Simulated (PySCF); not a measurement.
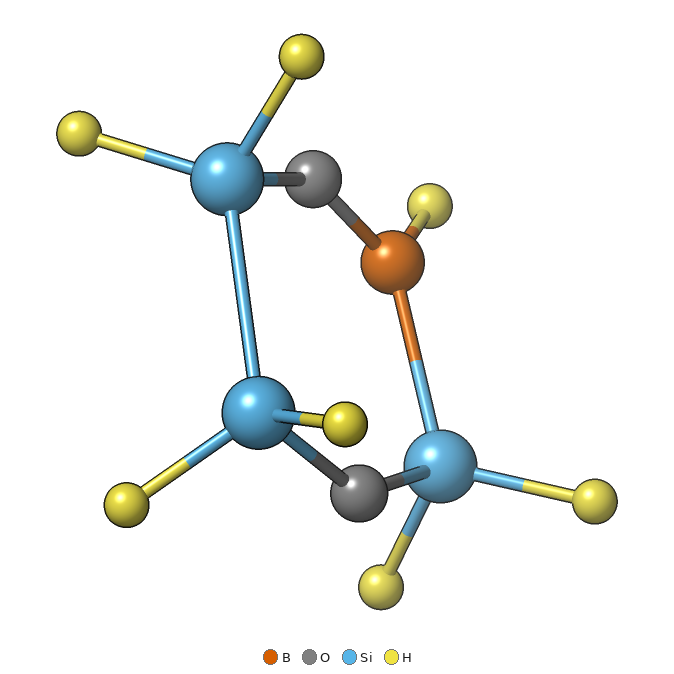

The geometry was computed by an optimisation with GFN2-xTB. No frequency run is at hand to confirm it as a minimum. Properties computed with ωB97X-D/def2-SVPD, gas phase (PySCF 2.14.0). Excitations: vertical, linear response.

> Estimate the LUMO energy (Kohn–Sham orbital).

0.51 eV.

> Estimate the brightest of the 8 lowest singlets.

6.63 eV.

> What is the HOMO energy (Kohn–Sham orbital)?

−8.92 eV.

> What is the lowest vertical singlet excitation?

4.44 eV.

The geometry is semi-empirical. Around B, Si such bond lengths and angles can be off by a tenth of an ångström or more and by several degrees, and values that hang on the shape move with them.

Timing: the TDDFT wB97X-D/def2-SVPD run behind this (13 atoms in its input) took 54 s of wall time on one thread of Arm Neoverse N1, with a peak memory of 0.84 GiB. The host was shared with other jobs.
